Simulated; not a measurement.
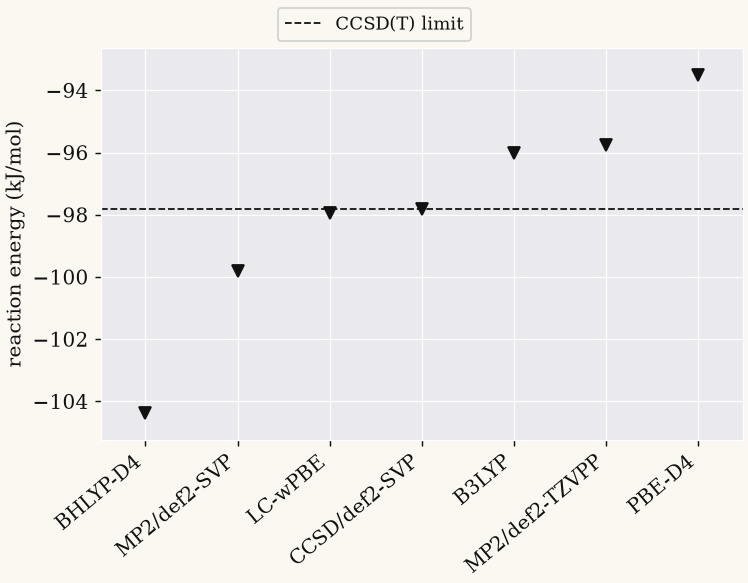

Electronic reaction energy of CH₇BFNSn (FBN[CH2][SnH3]) + AlH₃S ([AlH2][SH]) → AlSnH₅S ([AlH2][S][SnH3]) + CH₅BFN (CNBF) (SMILES in brackets) at several levels (functionals in def2-TZVPP unless a basis is named), isolated molecules at PBE0-D4 triple-zeta geometries, minima by their frequencies, no zero-point or thermal terms. The line is frozen-core CCSD(T) at the basis limit (MP2 extrapolated from triple and quadruple zeta, plus CCSD(T) less MP2 in a smaller set). No dispersion term is added to LC-wPBE and B3LYP. The distance of MP2/def2-SVP, CCSD/def2-SVP and MP2/def2-TZVPP to the limit includes basis error. Core potentials past Kr. The limit lies 5.4 kJ/mol from CCSD(T)/def2-TZVPP, so the line itself is uncertain by a part of that.

**Which level comes closest to the line (CCSD(T) limit), and which misses most?**

Closest CCSD/def2-SVP (−97.8 kJ/mol), against −97.8 kJ/mol; farthest BHLYP-D4 (−104.4 kJ/mol).

**Give the values.**

```csv
level,kJ/mol,less CCSD(T) limit
BHLYP-D4,−104.4,−6.5
MP2/def2-SVP,−99.8,−2.0
LC-wPBE,−97.9,−0.1
CCSD/def2-SVP,−97.8,0.0
B3LYP,−96.0,1.8
MP2/def2-TZVPP,−95.8,2.1
PBE-D4,−93.5,4.3
CCSD(T) limit,−97.8,0.0
```

Known limits of this run: outer-core shells are correlated without core-valence functions, which makes the correlated values less sure; spin-orbit coupling is left out, and with Sn it can shift these values; one conformer of each flexible molecule.
